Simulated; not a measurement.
# 1T-MgBr₂ 5 layers: electron bands in an electric field

1T-MgBr₂ 5 layers, with a = 3.820 Å in the plane. Calculated with the PBE functional (a plane-wave cutoff of 420 eV and 12 × 12 × 1 k-points). The field stands at right angles to the layer. Each panel has its zero at its own valence-band top.

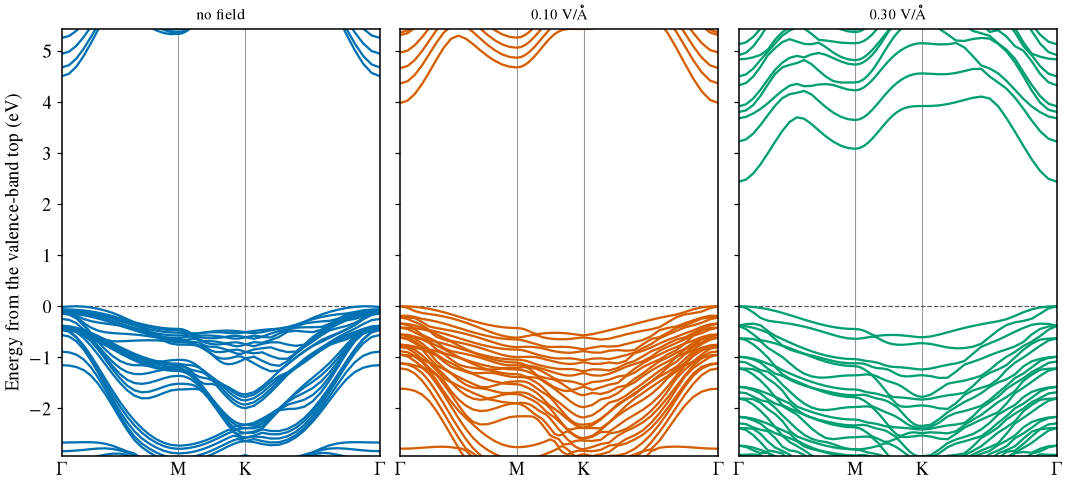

```
   field  gap on the path (eV)  smallest vertical gap (eV)                                     valence top  conduction bottom
no field                  4.50                        4.52  between Γ and M (about 12 % of the way from Γ)                  Γ
0.10 V/Å                  3.98                        3.98                                               Γ                  Γ
0.30 V/Å                  2.44                        2.44                                               Γ                  Γ
```

The gap on this path is largest with no field, 4.50 eV, and smallest with 0.30 V/Å, 2.44 eV. PBE as a rule gives too small a gap, so the measured one is probably larger. Spin–orbit coupling isn't included.

Wall times of the underlying runs (PBE-D3(BJ), MgBr2, 15 atoms, k-mesh 12×12×1, cutoff 420 eV), all on 4 threads of Arm Neoverse V1, shared host:

| run | runs | wall time |
| --- | --- | --- |
| SCF, bands and DOS | 1 | 74 s |
| SCF and bands | 2 | 74 to 79 s each |
